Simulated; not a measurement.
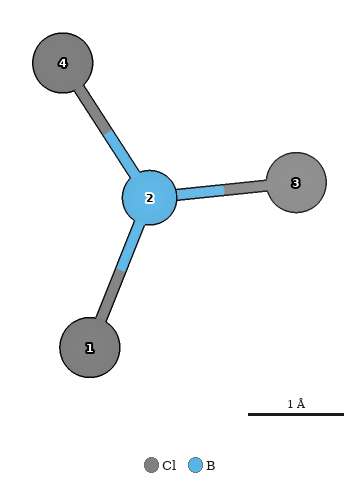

Fig. 1: The starting structure (ball-and-stick view, seen at a tilt; atoms are numbered from 1 in the order of the input).

Geometry relaxation of BCl₃ (charge −1)

The run: geometry relaxation of BCl₃, charge −1, multiplicity 2. Method and program: B3LYP/def2-SVP, UKS.

The geometry comes from this level: PBE0-D4/def2-TZVP. Figures and captions count atoms from 1; the log counts them from 0 in places.

## Input file
```yaml
crystal:
  periodic: [false, false, false]
  atoms:
    - symbol: Cl
      position_ang: [-0.257920, 0.516440, 1.638340]
    - symbol: B
      position_ang: [-0.000000, 0.000000, -0.000010]
    - symbol: Cl
      position_ang: [0.942010, -1.423060, -0.324000]
    - symbol: Cl
      position_ang: [-0.684100, 0.906610, -1.314320]
basis:
  gaussian: {orbitals: def2-SVP}
relax: {}
total_charge: -1
hamiltonian: {xc: {name: B3LYP}}
magnetization: {spin_polarized: true, initial_magnetization: 1}
```

Run as:
```bash
dft run job.yaml --threads 1 --pin off --max-ram 3480MiB --events-out events.jsonl --progress --plain --runs-dir runs
```

## Output
```
The last accepted step is kept in runs//last_step.txt (removed where the run ends without a failure and the disk answers)
Functional definition: B3LYP
  name "B3LYP"
  parameter a0 = 0.2
  parameter ax = 0.72
  parameter ac = 0.81
  exchange = (1 - a0 - ax)*slater_x + ax*b88_x + a0*exact_x
  correlation = (1 - ac)*vwn_rpa_c + ac*lyp_c
680 factors; integrals over basis functions are off by at most 2.7e-4 eV
mean field evaluation 1: about -38235.2937 eV, gradient 5.0e0 eV
mean field evaluation 2: about -38235.3507 eV, gradient 4.8e0 eV
mean field evaluation 4: about -38235.4697 eV, gradient 3.1e-1 eV
mean field evaluation 8: about -38235.5205 eV, gradient 1.9e-3 eV
mean field -38235.52051028 eV, -1405.1294617860 hartree, gradient 3.0e-5 eV, S^2 0.753427; 0 other end points of the search recorded, 0 dependent functions left out
the calculation of the forces begins
reference -38235.52070177 eV, -1405.1294688234 hartree; 29, 28 occupied and 39, 40 virtual orbitals, 680 factors
relax step   1: F+E_penalty+E_count = -38235.52051028 eV  Δ(F+E_penalty+E_count) = +0.000e0 eV  max|allowed force component| = 2.591e0 eV/Å  Δτ_max = 0.0000 Å  (25 SCF iters, accepted)
these checks for a lower state are left out or cut short: starts, cluster_reference, orbital_swaps, neighbouring_geometries, increment
680 factors; integrals over basis functions are off by at most 2.3e-4 eV
mean field evaluation 16: about -38235.7709 eV, gradient 4.9e-2 eV
mean field -38235.81787581 eV, -1405.1403897676 hartree, gradient 1.9e-5 eV, S^2 0.753847; 0 other end points of the search recorded, 0 dependent functions left out
the calculation of the forces begins
reference -38235.81806860 eV, -1405.1403968526 hartree; 29, 28 occupied and 39, 40 virtual orbitals, 680 factors
relax step   2: F+E_penalty+E_count = -38235.81787581 eV  Δ(F+E_penalty+E_count) = -2.974e-1 eV  max|allowed force component| = 1.248e0 eV/Å  Δτ_max = 0.0494 Å  (30 SCF iters, accepted)
these checks for a lower state are left out or cut short: starts, cluster_reference, orbital_swaps, neighbouring_geometries, increment
680 factors; integrals over basis functions are off by at most 1.7e-4 eV
mean field -38236.06750178 eV, -1405.1495633529 hartree, gradient 1.9e-5 eV, S^2 0.753196; 0 other end points of the search recorded, 0 dependent functions left out
the calculation of the forces begins
reference -38236.06769839 eV, -1405.1495705783 hartree; 29, 28 occupied and 39, 40 virtual orbitals, 680 factors
relax step   3: F+E_penalty+E_count = -38236.06750178 eV  Δ(F+E_penalty+E_count) = -2.496e-1 eV  max|allowed force component| = 1.122e0 eV/Å  Δτ_max = 0.1345 Å  (34 SCF iters, accepted)
these checks for a lower state are left out or cut short: starts, cluster_reference, orbital_swaps, neighbouring_geometries, increment
680 factors; integrals over basis functions are off by at most 1.4e-4 eV
mean field evaluation 32: about -38236.3672 eV, gradient 2.2e-2 eV
mean field -38236.40795370 eV, -1405.1620747304 hartree, gradient 2.0e-5 eV, S^2 0.751737; 0 other end points of the search recorded, 0 dependent functions left out
the calculation of the forces begins
reference -38236.40815302 eV, -1405.1620820554 hartree; 29, 28 occupied and 39, 40 virtual orbitals, 680 factors
relax step   4: F+E_penalty+E_count = -38236.40795370 eV  Δ(F+E_penalty+E_count) = -3.405e-1 eV  max|allowed force component| = 6.444e-1 eV/Å  Δτ_max = 0.2000 Å  (32 SCF iters, accepted)
these checks for a lower state are left out or cut short: starts, cluster_reference, orbital_swaps, neighbouring_geometries, increment
680 factors; integrals over basis functions are off by at most 1.3e-4 eV
mean field -38236.35532095 eV, -1405.1601405122 hartree, gradient 2.2e-5 eV, S^2 0.751616; 0 other end points of the search recorded, 0 dependent functions left out
the calculation of the forces begins
reference -38236.35551823 eV, -1405.1601477623 hartree; 29, 28 occupied and 39, 40 virtual orbitals, 680 factors
relax step   5: F+E_penalty+E_count = -38236.35532095 eV  Δ(F+E_penalty+E_count) = +5.263e-2 eV  max|allowed force component| = 1.056e0 eV/Å  Δτ_max = 0.1930 Å  (28 SCF iters, rejected (line search))
these checks for a lower state are left out or cut short: starts, cluster_reference, orbital_swaps, neighbouring_geometries, increment
680 factors; integrals over basis functions are off by at most 1.3e-4 eV
mean field -38236.44987406 eV, -1405.1636152751 hartree, gradient 2.7e-5 eV, S^2 0.751617; 0 other end points of the search recorded, 0 dependent functions left out
the calculation of the forces begins
reference -38236.45007110 eV, -1405.1636225163 hartree; 29, 28 occupied and 39, 40 virtual orbitals, 680 factors
relax step   6: F+E_penalty+E_count = -38236.44987406 eV  Δ(F+E_penalty+E_count) = -4.192e-2 eV  max|allowed force component| = 1.163e-1 eV/Å  Δτ_max = 0.0908 Å  (28 SCF iters, accepted)
these checks for a lower state are left out or cut short: starts, cluster_reference, orbital_swaps, neighbouring_geometries, increment
680 factors; integrals over basis functions are off by at most 1.4e-4 eV
mean field -38236.45061799 eV, -1405.1636426141 hartree, gradient 2.3e-5 eV, S^2 0.751626; 0 other end points of the search recorded, 0 dependent functions left out
the calculation of the forces begins
reference -38236.45081513 eV, -1405.1636498587 hartree; 29, 28 occupied and 39, 40 virtual orbitals, 680 factors
relax step   7: F+E_penalty+E_count = -38236.45061799 eV  Δ(F+E_penalty+E_count) = -7.439e-4 eV  max|allowed force component| = 6.438e-2 eV/Å  Δτ_max = 0.0174 Å  (31 SCF iters, accepted)
these checks for a lower state are left out or cut short: starts, cluster_reference, orbital_swaps, neighbouring_geometries, increment
680 factors; integrals over basis functions are off by at most 1.4e-4 eV
mean field evaluation 64: about -38236.4510 eV, gradient 1.3e-5 eV
mean field -38236.45099508 eV, -1405.1636564720 hartree, gradient 1.3e-5 eV, S^2 0.751621; 0 other end points of the search recorded, 0 dependent functions left out
the calculation of the forces begins
reference -38236.45119208 eV, -1405.1636637113 hartree; 29, 28 occupied and 39, 40 virtual orbitals, 680 factors
relax step   8: F+E_penalty+E_count = -38236.45099508 eV  Δ(F+E_penalty+E_count) = -3.771e-4 eV  max|allowed force component| = 2.260e-3 eV/Å  Δτ_max = 0.0073 Å  (25 SCF iters, accepted)
```

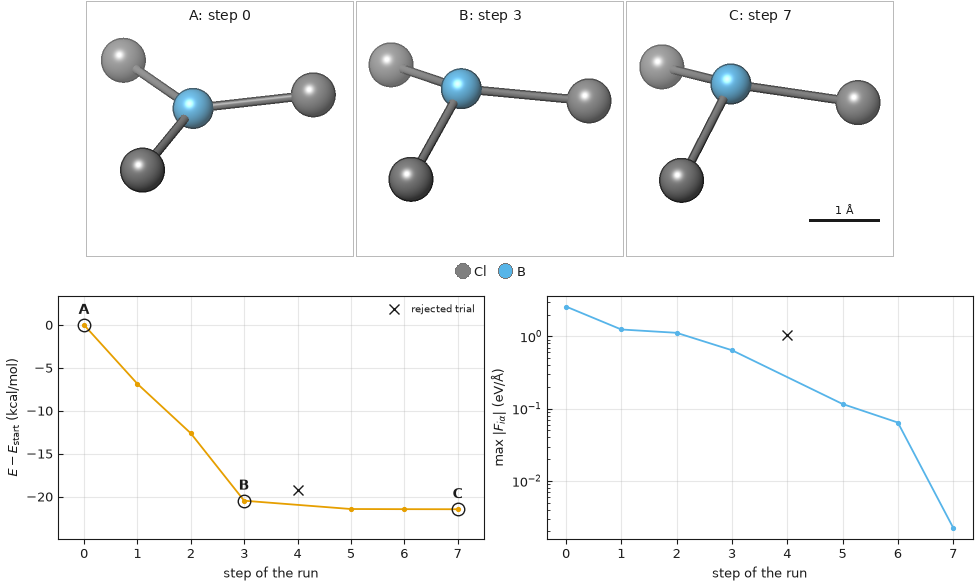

Fig. 2: Frames of the relaxation (ball-and-stick view, seen at a tilt) above the curves, on which the letters mark them (the first geometry is step 0 here and step 1 in the log).

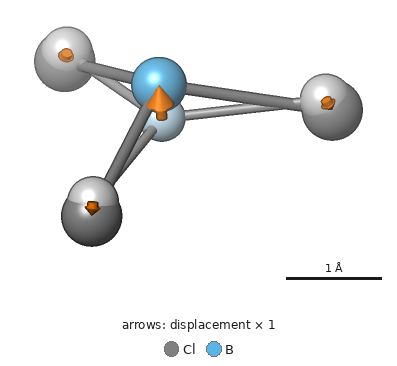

Fig. 3: Start (faint) and end (solid) with the displacements as orange arrows, at true length (ball-and-stick view, seen at a tilt). The two geometries are laid on each other by the best rigid fit. After 7 geometry steps the energy has fallen by 21.5 kcal/mol. Largest force component: 2.6 eV/Å at the start, 0.0023 eV/Å at the end. The line search rejected the trial step at point 4 (counted from 0) and went back. The atom that moves furthest after the best rigid fit is B2 (0.42 Å). By element the largest moves are B 0.42 Å, Cl 0.15 Å. Among the contacts that change: B2–Cl3 1.737 → 1.878 Å. Among the angles that change: Cl1–B2–Cl3 120.0° → 111.7°. (Atoms are counted from 1 in the order of the input.)

```
680 factors; integrals over basis functions are off by at most 1.4e-4 eV
mean field -38236.45099508 eV, -1405.1636564720 hartree, gradient 1.3e-5 eV, S^2 0.751621; 1 other end points of the search recorded, 0 dependent functions left out
the calculation of the forces begins
reference -38236.45119208 eV, -1405.1636637113 hartree; 29, 28 occupied and 39, 40 virtual orbitals, 680 factors
Total energy: -38236.45119208 eV, -1405.1636637113 hartree
Atom 0 at    -0.381234     0.456213     1.699171 Å, force     0.000550    -0.000576    -0.002260 eV/Å
Atom 1 at     0.344222     0.232192    -0.018994 Å, force    -0.000592    -0.000415     0.000015 eV/Å
Atom 2 at     0.858571    -1.547742    -0.328462 Å, force    -0.001102     0.002107     0.000439 eV/Å
Atom 3 at    -0.821569     0.859326    -1.351706 Å, force     0.001145    -0.001116     0.001805 eV/Å
Dipole moment:    -0.185350    -0.125029     0.010220 e Å
```

## Trajectory as extended XYZ (Å, eV, eV/Å), 8 frames, from step=1 to step=8
```
4
Properties=species:S:1:pos:R:3:forces:R:3 step=1 energy=-38235.52051
Cl   -0.2579    0.5164    1.6383   -0.4079   0.8168   2.5913
B     0.0000    0.0000    0.0000    0.0004  -0.0004   0.0003
Cl    0.9420   -1.4231   -0.3240    1.4897  -2.2504  -0.5124
Cl   -0.6841    0.9066   -1.3143   -1.0821   1.4341  -2.0792
4
Properties=species:S:1:pos:R:3:forces:R:3 step=2 energy=-38235.81788
Cl   -0.2654    0.5310    1.6849   -0.1983   0.3920   1.2478
B     0.0004    0.0003    0.0000    0.0058   0.0035  -0.0002
Cl    0.9687   -1.4636   -0.3332    0.7153  -1.0847  -0.2467
Cl   -0.7037    0.9323   -1.3517   -0.5228   0.6892  -1.0010
4
Properties=species:S:1:pos:R:3:forces:R:3 step=3 energy=-38236.06750
Cl   -0.3101    0.5211    1.7350   -0.3821  -0.2362   0.0716
B     0.1118    0.0754   -0.0062    1.1222   0.7569  -0.0619
Cl    0.9591   -1.5303   -0.3407   -0.3448  -0.2965   0.0105
Cl   -0.7608    0.9338   -1.3882   -0.3953  -0.2241  -0.0203
4
Properties=species:S:1:pos:R:3:forces:R:3 step=4 energy=-38236.40795
Cl   -0.3613    0.4759    1.7128   -0.2180  -0.1385   0.0321
B     0.2774    0.1871   -0.0153    0.6444   0.4346  -0.0354
Cl    0.8894   -1.5456   -0.3326   -0.2032  -0.1625   0.0078
Cl   -0.8055    0.8826   -1.3649   -0.2233  -0.1337  -0.0045
4
Properties=species:S:1:pos:R:3:forces:R:3 step=5 energy=-38236.35532 accepted=F
Cl   -0.4077    0.4263    1.6723    0.3416   0.2580   0.0461
B     0.4372    0.2949   -0.0241   -1.0557  -0.7121   0.0583
Cl    0.8111   -1.5438   -0.3211    0.3897   0.1803  -0.0323
Cl   -0.8406    0.8226   -1.3271    0.3244   0.2738  -0.0721
4
Properties=species:S:1:pos:R:3:forces:R:3 step=6 energy=-38236.44987
Cl   -0.3843    0.4548    1.7009    0.0485   0.0066  -0.0640
B     0.3526    0.2378   -0.0194   -0.1163  -0.0785   0.0063
Cl    0.8567   -1.5510   -0.3286    0.0032   0.0800   0.0101
Cl   -0.8250    0.8583   -1.3529    0.0646  -0.0081   0.0476
4
Properties=species:S:1:pos:R:3:forces:R:3 step=7 energy=-38236.45062
Cl   -0.3794    0.4580    1.7004   -0.0217  -0.0140   0.0026
B     0.3382    0.2281   -0.0187    0.0644   0.0434  -0.0036
Cl    0.8613   -1.5475   -0.3288   -0.0206  -0.0157   0.0009
Cl   -0.8201    0.8614   -1.3529   -0.0221  -0.0137   0.0000
4
Properties=species:S:1:pos:R:3:forces:R:3 step=8 energy=-38236.45099
Cl   -0.3812    0.4562    1.6992    0.0006  -0.0006  -0.0023
B     0.3442    0.2322   -0.0190   -0.0006  -0.0004   0.0000
Cl    0.8586   -1.5477   -0.3285   -0.0011   0.0021   0.0004
Cl   -0.8216    0.8593   -1.3517    0.0011  -0.0011   0.0018
```

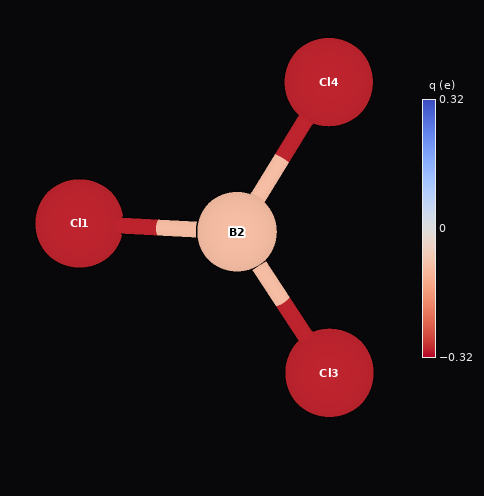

Fig. 4: Mulliken charges, as the colour of each atom (ball-and-stick view, seen at a tilt; atoms are numbered from 1 in the order of the input). By element: Cl −0.30 and B −0.09 e.

## Summary

- outcome: converged
- total energy: −1405.163664 hartree
- basis functions: 68
- largest force: 0.002 eV/Å
- ⟨S²⟩: 0.752
- SCF solution under orbital rotations: stable
- hardware: 1 thread of Intel Xeon @ 2.50GHz (Skylake/Cascade Lake), 12 GiB of memory available, shared host
- wall time: 50 s
- peak memory: 0.2 GiB
